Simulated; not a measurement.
## Abstraction of F: C2HF3 + CBrCl2 → C2HF2 + CBrCl2F

Species: C2HF3 (trifluoroethylene) `FC=C(F)F`, singlet; CBrCl2 `Cl[C](Cl)Br`, doublet; C2HF2 `[CH]=C(F)F`, doublet; CBrCl2F (bromodichlorofluoromethane) `FC(Cl)(Cl)Br`, singlet. A radical takes F: the energy is the difference in strength between two C–F bonds in different surroundings.

Shapes, held fixed at every level: PBE0-D4/def2-TZVP. Programs: an electronic-structure code. The zero-point and thermal change to 298 K, harmonic and unscaled (PBE0-D4/def2-TZVP), is -5.6 kJ/mol.

| level | kind | ΔH(298 K) (kJ/mol) |
| --- | --- | --- |
| HF/def2-TZVPP | Hartree–Fock | +56.2 |
| SPW92/def2-TZVPP | LDA | +80.6 |
| r2SCAN-D4/def2-TZVPP | meta-GGA | +62.8 |
| BHLYP-D4/def2-TZVPP | global hybrid | +72.3 |
| r2SCAN0-D4/def2-TZVPP | global hybrid | +66.4 |
| wB97M-V/def2-TZVPP | range-separated hybrid | +63.4 |
| B2PLYP/def2-TZVPP | double hybrid | +71.5 |

B2PLYP/def2-TZVPP gives ΔH(298 K) = +71.5 kJ/mol; the levels span +56.2 to +80.6. The median of the levels is +66.4. No measured value is set beside it here. Spin contamination: C2HF2 (⟨S²⟩ up to 0.90). Open shells run unrestricted unless RO is named. Relativity is left out for Br unless named. Correlated rows may include outer-core shells of Br, which these sets cover unevenly.

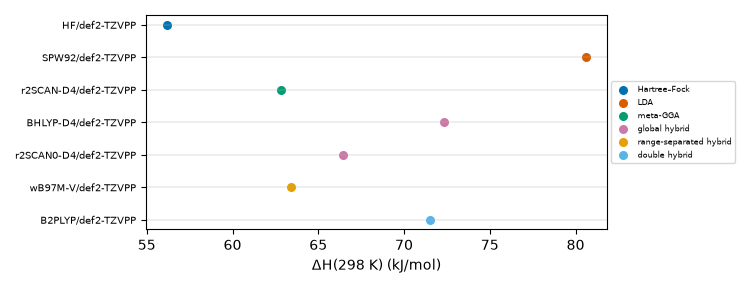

The values of the table, level by level.

Time and hardware: 32 timed runs behind this (inputs of 4 to 6 atoms) took 0.4 s to 2.1 min of wall time each (median 4.3 s), on 2 to 4 threads of Arm Neoverse V1 (where recorded). Among them: BHLYP-D4/def2-TZVPP single point (4 runs), 0.95 to 3.7 s each; PBE0-D4/def2-TZVP vibrational analysis (4 runs), 30 to 73 s each. Each time covers all that its run computed. Some hosts were shared, so the times are rough. The program was a development build.
